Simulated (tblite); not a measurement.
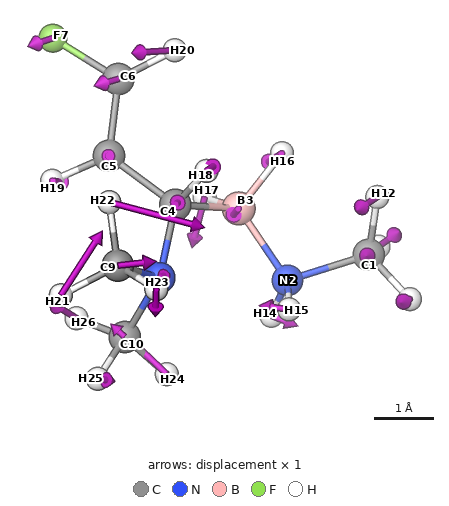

This is a relaxation of C$_{6}$H$_{16}$BFN$_{2}$. The starting structure is drawn; purple arrows show the displacements, at their true length. The two geometries are superimposed by the best rigid fit.

Style: ball-and-stick. Shown at a tilt.

Level of theory: GFN2-xTB geometry optimisation, gas phase in tblite 0.8.0. 

### Atoms of which element are displaced furthest, and by how much?

Hydrogen: up to 1.72 Å, against 0.69 Å for carbon.

### What happened in the run?

After 170 geometry steps the energy has fallen by 1.526 eV. The largest move after the best rigid fit is that of an H atom, 1.72 Å. By element the largest moves are H 1.72 Å, C 0.69 Å, B 0.65 Å, F 0.62 Å, N 0.33 Å. Near-neighbour distances that change, for instance: B–N 1.493 → 1.629 Å, B–C 1.599 → 1.661 Å, C–N 1.425 → 1.485 Å, C–H 1.141 → 1.097 Å. Bond angles that change, for instance: B–N–H 113.3° → 97.8°, N–B–C 115.3° → 100.9°, F–C–H 121.8° → 111.3°. Groups turn about C–N by about 55°, C–C by about 45°, B–N by about 45°.

Cost: the GFN2-xTB geometry optimisation behind this (26 atoms in its input) needed 1.6 s of wall time on one thread of Arm Neoverse V1, with a peak memory of 0.18 GiB. The host was shared, so the time is rough.
